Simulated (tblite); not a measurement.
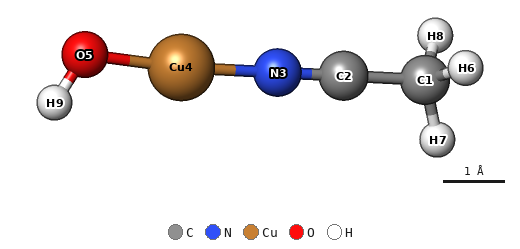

Fig. 1: The input geometry (ball-and-stick view, seen at a tilt; atoms are numbered from 1 in the order of the input). Sticks mark near contacts.

**Run report: C2H4CuNO, geometry relaxation**

- system: C2H4CuNO
- method: GFN2-xTB, R-SCC (tblite 0.8.0)

The geometry comes from this level: GFN2-xTB.

## The program's output
```
step      energy/Eh       max grad     grad norm
   0    -17.184202291    3.682e-04    8.709e-04
   1    -17.184202766    2.777e-04    6.522e-04
   2    -17.184202994    5.008e-04    7.432e-04
   3    -17.184203219    1.688e-04    3.548e-04
   4    -17.184203441    1.775e-04    3.939e-04
   5    -17.184203692    2.510e-04    4.788e-04
   6    -17.184203894    2.118e-04    3.916e-04
   7    -17.184204051    1.181e-04    2.738e-04
   8    -17.184204173    1.487e-04    2.770e-04
   9    -17.184204290    1.153e-04    3.085e-04
  10    -17.184204407    1.157e-04    2.870e-04
  11    -17.184204515    7.985e-05    2.350e-04
converged: True - Optimization terminated successfully.
final geometry (angstrom)
C      0.408396    -1.973337     0.816603
C      0.180721    -0.673646     0.269845
N     -0.006452     0.376769    -0.171952
Cu    -0.278418     1.899296    -0.829869
O     -0.432379     3.429941    -1.547626
H      1.056467    -1.900884     1.690658
H     -0.542310    -2.418478     1.111269
H      0.884296    -2.608562     0.068808
H     -1.270331     3.868913    -1.407737
Total energy: -467.60602216 eV
HOMO -9.3196 eV
LUMO -6.7763 eV, gap 2.5433 eV
Dipole moment: 7.6841 D, components -0.1728 -6.8323 3.5123
Charges: C1=-0.1068 C2=+0.1127 N3=-0.1285 Cu4=+0.1931 O5=-0.6159 H6=+0.0980 H7=+0.0986 H8=+0.0988 H9=+0.2500
```

## Trajectory as extended XYZ (Å, eV, eV/Å), 12 frames, from step=0 to step=11
```
9
Properties=species:S:1:pos:R:3:forces:R:3 step=0 energy=-467.60597
C     0.4090   -1.9732    0.8168   -0.0083  -0.0001   0.0107
C     0.1823   -0.6727    0.2720    0.0016  -0.0091  -0.0060
N    -0.0064    0.3761   -0.1726   -0.0019   0.0126  -0.0030
Cu   -0.2786    1.8984   -0.8310    0.0006  -0.0178   0.0128
O    -0.4340    3.4287   -1.5463    0.0189   0.0088  -0.0131
H     1.0567   -1.9036    1.6914   -0.0026   0.0046  -0.0059
H    -0.5429   -2.4169    1.1104    0.0075  -0.0019  -0.0005
H     0.8840   -2.6078    0.0683    0.0007   0.0000  -0.0008
H    -1.2700    3.8711   -1.4091   -0.0165   0.0028   0.0058
9
Properties=species:S:1:pos:R:3:forces:R:3 step=1 energy=-467.60598
C     0.4089   -1.9732    0.8169   -0.0033  -0.0011   0.0037
C     0.1823   -0.6728    0.2720   -0.0031   0.0131  -0.0143
N    -0.0064    0.3762   -0.1726    0.0029  -0.0143   0.0083
Cu   -0.2786    1.8983   -0.8308   -0.0007  -0.0065   0.0075
O    -0.4338    3.4287   -1.5464    0.0066   0.0104  -0.0086
H     1.0567   -1.9036    1.6914   -0.0011   0.0047  -0.0031
H    -0.5429   -2.4169    1.1104    0.0032  -0.0036   0.0011
H     0.8840   -2.6078    0.0683   -0.0007   0.0013   0.0016
H    -1.2702    3.8711   -1.4090   -0.0038  -0.0040   0.0038
9
Properties=species:S:1:pos:R:3:forces:R:3 step=2 energy=-467.60598
C     0.4088   -1.9732    0.8171    0.0017   0.0050  -0.0083
C     0.1823   -0.6727    0.2717    0.0027  -0.0257   0.0042
N    -0.0064    0.3762   -0.1725   -0.0019   0.0126  -0.0033
Cu   -0.2786    1.8980   -0.8306   -0.0021   0.0067   0.0010
O    -0.4335    3.4290   -1.5466   -0.0063   0.0095  -0.0024
H     1.0566   -1.9035    1.6913    0.0006   0.0053   0.0002
H    -0.5427   -2.4170    1.1104   -0.0023  -0.0052   0.0029
H     0.8840   -2.6078    0.0683   -0.0022   0.0029   0.0042
H    -1.2704    3.8711   -1.4089    0.0097  -0.0110   0.0015
9
Properties=species:S:1:pos:R:3:forces:R:3 step=3 energy=-467.60599
C     0.4088   -1.9732    0.8170    0.0010   0.0008  -0.0043
C     0.1823   -0.6729    0.2717   -0.0010  -0.0059  -0.0038
N    -0.0064    0.3762   -0.1725    0.0008  -0.0027   0.0031
Cu   -0.2786    1.8980   -0.8306   -0.0020   0.0087  -0.0001
O    -0.4336    3.4291   -1.5467   -0.0003   0.0044  -0.0024
H     1.0566   -1.9034    1.6912    0.0003   0.0051  -0.0002
H    -0.5427   -2.4170    1.1104   -0.0012  -0.0045   0.0025
H     0.8840   -2.6078    0.0683   -0.0012   0.0015   0.0029
H    -1.2703    3.8710   -1.4089    0.0035  -0.0074   0.0024
9
Properties=species:S:1:pos:R:3:forces:R:3 step=4 energy=-467.60600
C     0.4088   -1.9731    0.8170   -0.0003  -0.0033   0.0006
C     0.1822   -0.6731    0.2715   -0.0038   0.0065  -0.0078
N    -0.0063    0.3762   -0.1724    0.0017  -0.0085   0.0053
Cu   -0.2787    1.8981   -0.8305   -0.0013   0.0091  -0.0010
O    -0.4335    3.4293   -1.5469    0.0046  -0.0007  -0.0018
H     1.0566   -1.9033    1.6912    0.0000   0.0050  -0.0007
H    -0.5427   -2.4171    1.1105    0.0003  -0.0033   0.0019
H     0.8839   -2.6077    0.0684    0.0005  -0.0010   0.0007
H    -1.2703    3.8708   -1.4088   -0.0017  -0.0039   0.0028
9
Properties=species:S:1:pos:R:3:forces:R:3 step=5 energy=-467.60600
C     0.4087   -1.9731    0.8169   -0.0013  -0.0062   0.0042
C     0.1822   -0.6733    0.2712   -0.0059   0.0129  -0.0083
N    -0.0063    0.3761   -0.1723    0.0013  -0.0069   0.0043
Cu   -0.2788    1.8983   -0.8304    0.0001   0.0076  -0.0014
O    -0.4333    3.4296   -1.5471    0.0066  -0.0050  -0.0003
H     1.0566   -1.9030    1.6911   -0.0002   0.0047  -0.0007
H    -0.5427   -2.4174    1.1106    0.0013  -0.0019   0.0013
H     0.8839   -2.6077    0.0685    0.0025  -0.0041  -0.0017
H    -1.2703    3.8704   -1.4086   -0.0044  -0.0011   0.0027
9
Properties=species:S:1:pos:R:3:forces:R:3 step=6 energy=-467.60601
C     0.4086   -1.9732    0.8169   -0.0014  -0.0053   0.0038
C     0.1821   -0.6735    0.2709   -0.0065   0.0109  -0.0052
N    -0.0063    0.3761   -0.1721   -0.0001  -0.0005   0.0011
Cu   -0.2788    1.8986   -0.8302    0.0018   0.0039  -0.0009
O    -0.4330    3.4299   -1.5474    0.0047  -0.0059   0.0012
H     1.0566   -1.9026    1.6910   -0.0002   0.0042  -0.0004
H    -0.5426   -2.4176    1.1107    0.0014  -0.0010   0.0012
H     0.8839   -2.6077    0.0686    0.0035  -0.0061  -0.0026
H    -1.2703    3.8701   -1.4084   -0.0034  -0.0002   0.0018
9
Properties=species:S:1:pos:R:3:forces:R:3 step=7 energy=-467.60601
C     0.4085   -1.9733    0.8169   -0.0007  -0.0015   0.0004
C     0.1819   -0.6737    0.2706   -0.0058   0.0044  -0.0009
N    -0.0063    0.3762   -0.1720   -0.0013   0.0056  -0.0019
Cu   -0.2789    1.8989   -0.8301    0.0032  -0.0005   0.0001
O    -0.4328    3.4301   -1.5476    0.0012  -0.0044   0.0022
H     1.0566   -1.9022    1.6910   -0.0002   0.0037  -0.0002
H    -0.5426   -2.4179    1.1108    0.0010  -0.0007   0.0012
H     0.8839   -2.6078    0.0687    0.0032  -0.0061  -0.0017
H    -1.2704    3.8698   -1.4082   -0.0006  -0.0005   0.0008
9
Properties=species:S:1:pos:R:3:forces:R:3 step=8 energy=-467.60602
C     0.4085   -1.9734    0.8169    0.0001   0.0025  -0.0034
C     0.1817   -0.6737    0.2703   -0.0046  -0.0016   0.0022
N    -0.0063    0.3763   -0.1720   -0.0018   0.0076  -0.0030
Cu   -0.2788    1.8991   -0.8300    0.0039  -0.0037   0.0010
O    -0.4326    3.4301   -1.5477   -0.0019  -0.0021   0.0025
H     1.0566   -1.9019    1.6909   -0.0005   0.0032  -0.0006
H    -0.5425   -2.4180    1.1109    0.0009  -0.0005   0.0011
H     0.8840   -2.6079    0.0687    0.0020  -0.0044   0.0003
H    -1.2704    3.8695   -1.4081    0.0018  -0.0010   0.0001
9
Properties=species:S:1:pos:R:3:forces:R:3 step=9 energy=-467.60602
C     0.4084   -1.9734    0.8169    0.0006   0.0053  -0.0059
C     0.1814   -0.6737    0.2701   -0.0032  -0.0053   0.0035
N    -0.0063    0.3764   -0.1720   -0.0017   0.0056  -0.0023
Cu   -0.2787    1.8992   -0.8300    0.0040  -0.0052   0.0014
O    -0.4325    3.4301   -1.5477   -0.0035  -0.0003   0.0024
H     1.0566   -1.9016    1.6909   -0.0010   0.0028  -0.0017
H    -0.5425   -2.4182    1.1111    0.0013  -0.0002   0.0007
H     0.8841   -2.6081    0.0687    0.0003  -0.0016   0.0025
H    -1.2704    3.8693   -1.4080    0.0031  -0.0012  -0.0004
9
Properties=species:S:1:pos:R:3:forces:R:3 step=10 energy=-467.60602
C     0.4084   -1.9734    0.8168    0.0006   0.0058  -0.0058
C     0.1811   -0.6736    0.2700   -0.0019  -0.0060   0.0027
N    -0.0064    0.3766   -0.1720   -0.0010   0.0008  -0.0003
Cu   -0.2786    1.8993   -0.8299    0.0035  -0.0047   0.0010
O    -0.4324    3.4300   -1.5477   -0.0033   0.0004   0.0021
H     1.0565   -1.9013    1.6908   -0.0016   0.0025  -0.0031
H    -0.5424   -2.4184    1.1112    0.0021   0.0004  -0.0001
H     0.8842   -2.6084    0.0687   -0.0012   0.0015   0.0040
H    -1.2704    3.8691   -1.4078    0.0028  -0.0007  -0.0006
9
Properties=species:S:1:pos:R:3:forces:R:3 step=11 energy=-467.60603
C     0.4084   -1.9733    0.8166    0.0000   0.0035  -0.0031
C     0.1807   -0.6736    0.2698   -0.0007  -0.0039   0.0006
N    -0.0065    0.3768   -0.1719   -0.0004  -0.0041   0.0017
Cu   -0.2784    1.8993   -0.8299    0.0026  -0.0026   0.0000
O    -0.4324    3.4299   -1.5476   -0.0017  -0.0003   0.0019
H     1.0565   -1.9009    1.6907   -0.0017   0.0025  -0.0040
H    -0.5423   -2.4185    1.1113    0.0026   0.0009  -0.0008
H     0.8843   -2.6086    0.0688   -0.0019   0.0037   0.0041
H    -1.2703    3.8689   -1.4077    0.0013   0.0003  -0.0004
```

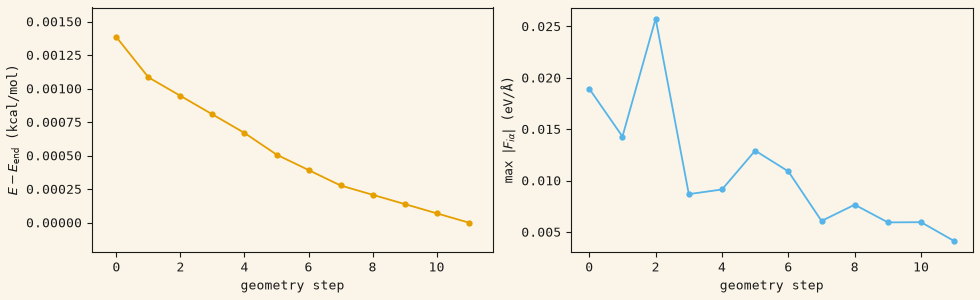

Fig. 2: Progress of the relaxation, step by step (steps are counted from 0). After 11 geometry steps the energy has fallen by next to nothing (0.0 kcal/mol). Largest force component: 0.019 eV/Å at the start, 0.0041 eV/Å at the end. No atom moves by more than 0.005 Å after the best rigid fit.

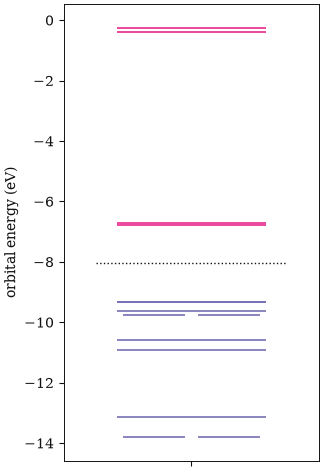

Fig. 3: Orbital energies near the frontier; the dotted line parts filled from empty levels, and levels within 0.02 eV of each other stand side by side. Highest filled −9.32 eV, lowest empty −6.78 eV, 2.54 eV apart.

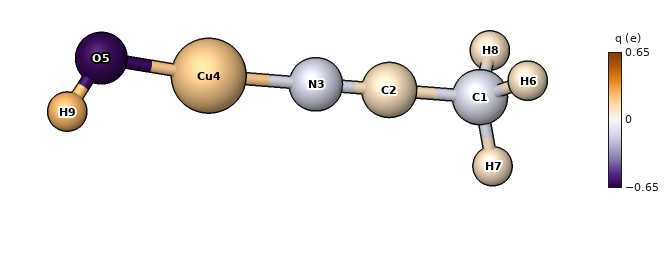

Fig. 4: Mulliken charges, as the colour of each atom (ball-and-stick view, seen at a tilt; atoms are numbered from 1 in the order of the input). By element: C −0.11 to +0.11, N −0.13, Cu +0.19, O −0.62 and H +0.10 to +0.25 e.

This output came from the following input.

## Input file (script.py)
```python
import json
import numpy as np
from tblite.interface import Calculator
from scipy.optimize import minimize

symbols = ["C", "C", "N", "Cu", "O", "H", "H", "H", "H"]
numbers = np.array([6, 6, 7, 29, 8, 1, 1, 1, 1])
positions = np.array([
    [0.408980, -1.973190, 0.816820],
    [0.182270, -0.672750, 0.272030],
    [-0.006370, 0.376120, -0.172570],
    [-0.278620, 1.898450, -0.830980],
    [-0.434000, 3.428660, -1.546270],
    [1.056700, -1.903640, 1.691420],
    [-0.542940, -2.416880, 1.110370],
    [0.883960, -2.607820, 0.068270],
    [-1.269990, 3.871060, -1.409090],
]) / 0.529177210903

calc = Calculator("GFN2-xTB", numbers, positions, charge=0, uhf=0)
calc.set("verbosity", 0)
calc.set("accuracy", 0.1)
last, frames, energies, grads = [None], [], [], []

def fun(x):
    calc.update(x.reshape(-1, 3))
    last[0] = calc.singlepoint(last[0])
    return float(last[0].get('energy')), last[0].get('gradient').ravel()

def show(x):
    e, g = fun(x)
    frames.append(x.reshape(-1, 3).tolist())
    energies.append(e)
    grads.append(g.reshape(-1, 3).tolist())
    print(f"{len(energies) - 1:4d} {e:16.9f} {np.abs(g).max():12.3e} {np.linalg.norm(g):12.3e}")

print("step      energy/Eh       max grad     grad norm")
show(positions.ravel())
opt = minimize(fun, positions.ravel(), jac=True, method="BFGS", callback=show, options={"gtol": 0.0001, "maxiter": 500})
print("converged:", opt.success, "-", opt.message)
fun(opt.x)
wfn = last[0]
final = opt.x.reshape(-1, 3)
print("final geometry (angstrom)")
for s, p in zip(symbols, final * 0.529177210903):
    print(f"{s:<2} {p[0]:12.6f} {p[1]:12.6f} {p[2]:12.6f}")
print(f"Total energy: {wfn.get('energy') * 27.211386:.8f} eV")
eps = np.atleast_2d(wfn.get("orbital-energies")) * 27.211386
occ = np.atleast_2d(wfn.get("orbital-occupations"))
filled = occ.sum(axis=0) if eps.shape[0] == 1 else occ[0]
homo = np.nonzero(filled > 0.5)[0].max()
print(f"HOMO {eps[0, homo]:.4f} eV")
if homo + 1 < eps.shape[1]:
    print(f"LUMO {eps[0, homo + 1]:.4f} eV, gap {eps[0, homo + 1] - eps[0, homo]:.4f} eV")
mu = wfn.get("dipole") * 2.541746
print(f"Dipole moment: {np.linalg.norm(mu):.4f} D, components " + " ".join(f"{c:.4f}" for c in mu))
q = wfn.get("charges")
print("Charges:", " ".join(f"{s}{i + 1}={c:+.4f}" for i, (s, c) in enumerate(zip(symbols, q))))
out = {k: np.asarray(wfn.get(k)).tolist() for k in ("energy", "gradient", "charges", "dipole", "orbital-energies", "orbital-occupations")}
out.update(symbols=symbols, positions=(positions * 0.529177210903).tolist(), final=final.tolist(), frames=frames, step_energies=energies, grads=grads, success=bool(opt.success))
json.dump(out, open("results.json", "w"))
```

Launched with:
```bash
python script.py
```

## Results in brief

| quantity | value |
| --- | --- |
| outcome | converged |
| total energy | −17.184205 hartree |
| basis functions | 29 |
| largest force | 0.006 eV/Å |
| HOMO | −9.32 eV |
| LUMO | −6.78 eV |
| dipole moment | 7.68 D |
| hardware | 1 thread of Intel Xeon @ 2.50GHz (Skylake/Cascade Lake), 160 GiB of memory available, shared host |
| wall time | 1.1 s |
| peak memory | 0.082 GiB |
